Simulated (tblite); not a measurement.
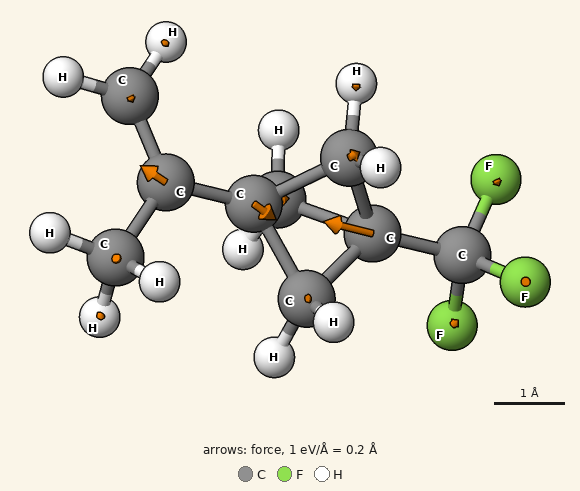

Starting geometry of C9H11F3 with the computed forces as orange arrows. The picture is a ball-and-stick view, seen at a tilt.

The calculation used GFN2-xTB geometry optimisation, gas phase in tblite. 

What follows when this structure is relaxed?

It isn't relaxed: the largest force vector, on a C atom, is 4.06 eV/Å. The final displacements follow the starting forces only in part (cosine between the two patterns 0.55). The energy falls by 0.278 eV in 34 geometry steps. A C atom moves most after the best rigid fit: 0.077 Å. By element the largest moves are C 0.077 Å, H 0.056 Å, F 0.037 Å. Near-neighbour distances that change, for instance: C–C 1.593 → 1.536 Å, C–C 1.438 → 1.483 Å, C–C 1.467 → 1.500 Å, C–C 1.345 → 1.325 Å. Among the angles between lasting bonds that change: C–C–C 84.2° → 87.9°, C–C–C 119.2° → 115.8°, C–C–C 77.1° → 74.2°.

Timing: the GFN2-xTB geometry optimisation behind this (23 atoms in its input) took 0.27 s of wall time on one thread of Arm Neoverse V2, with a peak memory of 0.18 GiB. The host was shared with other jobs.
